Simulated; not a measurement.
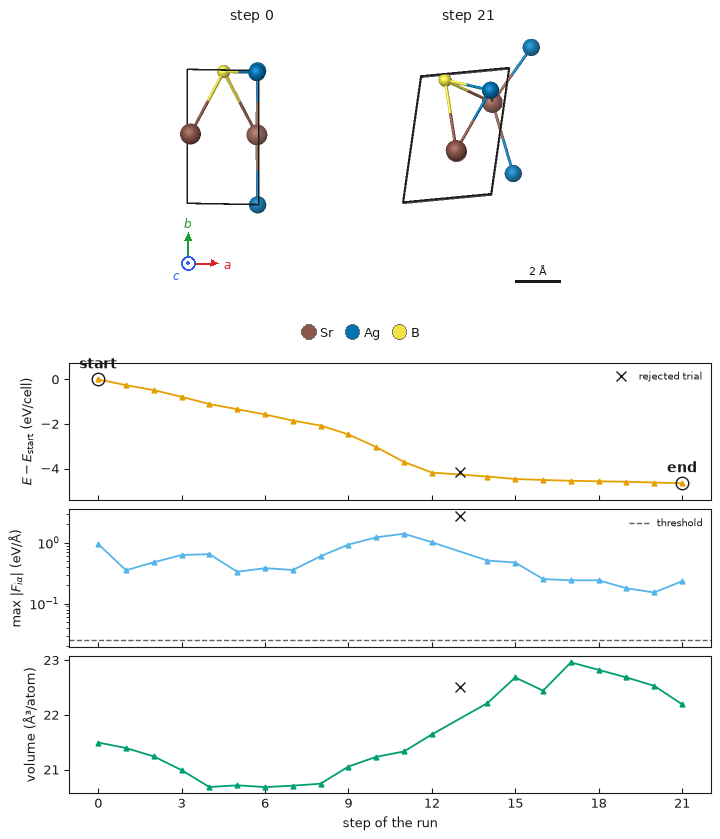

First and last geometry of a relaxation of crystalline SrAgB (a generated structure, set up in P1) (coarse preliminary run), with the history of the run. A ball-and-stick model of the cell of the calculation, seen along the c axis.

Computed with DFT PBE, scalar-relativistic, plane waves, PAW.

Input file:
```yaml
crystal:
  lattice:
    - [0.0054394885, 3.2362722007, -0.0296822554]
    - [-0.0471912639, -0.0538083295, 6.0733821341]
    - [6.562573324, 0.0108789769, -0.0520641751]
  atoms:
    - { symbol: Sr, position: [-0.0248773664, 0.5203805525, 0.5035301219] }
    - { symbol: Sr, position: [0.0444981406, 0.517768571, -6.3614e-05] }
    - { symbol: Ag, position: [-0.0254220234, -0.0145707476, -0.0184650218] }
    - { symbol: Ag, position: [-0.0149345469, -0.0016198683, 0.5098593721] }
    - { symbol: B, position: [0.5155686922, -0.0105652168, 0.2458551382] }
    - { symbol: B, position: [0.5051671039, -0.0113932908, 0.7592840036] }
basis:
  ecutwfc: 420
kpoints:
  mp_grid: { grid: [6, 4, 4] }
hamiltonian:
  xc: pbe
scf:
  occupations: { method: gaussian, width: 0.2 }
  lower_state_search: "off"
output:
  forces: true
  stress: true
  eigenvalues: true
relax:
  adjacent_minimum: "off"
  f_tol: 0.025
  max_steps: 60
  cell: { stress_tol: 0.25 }
```

Run as
```bash
dft run input.yaml --threads 1 --pin off --max-ram 2560MiB --backend cpu --events-out ev --progress --plain --runs-dir out
```

**Did the run converge, and what did it change?**

The run was cut off at its time limit before the relaxation converged, so the last structure is only a point on the way. The largest move relative to the cell is that of Sr2, 1.92 Å along [3 −1 0]. By element the largest moves are Sr 1.92 Å, Ag 1.43 Å, B 1.19 Å. Cell: a 3.236 → 4.015 Å (+24.1 %), b 6.074 → 5.775 Å (−4.9 %), c 6.563 → 5.907 Å (−10.0 %), α 90.9° → 89.9°, β 89.8° → 90.2°, γ 91.0° → 76.5°. Volume +3.3 %. Among the contacts that change: Sr2–B5 6.028 → 3.508 Å, Ag4–B6 2.253 → 4.701 Å, Sr2–B6 5.959 → 3.522 Å, Ag4–B5 2.308 → 4.682 Å. New near contacts form: B5–B6 (3.19 → 1.63 Å), Sr1–Ag3 (4.19 → 3.00 Å), Sr1–Ag3 (4.47 → 3.00 Å), Sr1–Ag4 (4.36 → 3.08 Å). Near contacts open: Ag4–B5 (2.31 → 4.68 Å), Ag4–B6 (2.25 → 4.70 Å), Sr2–Ag3 (3.24 → 4.68 Å). Among the angles between lasting bonds that change: Ag3–B6–Ag4 179.0° → 116.8°, Ag3–B5–Ag4 175.8° → 116.9°, Sr2–Ag3–B5 91.7° → 143.6°. The space group stays P1 (No. 1). The energy falls by 4.664 eV per cell of the calculation in 20 accepted moves (21 points after the start). The largest force component goes from 0.95 to 0.23 eV/Å. The pressure goes from 1.23 to −0.17 GPa. The line search rejected the trial step at point 13 of the run, counted from 0.

Cost: the PBE cell relaxation behind this (6 atoms in its input) was stopped at its time limit after 9.7 min of wall time on one thread of Intel Xeon Platinum 8259CL (Skylake/Cascade Lake), with a peak memory of 0.6 GiB. The host was shared, so the time is rough. The program was a development build.
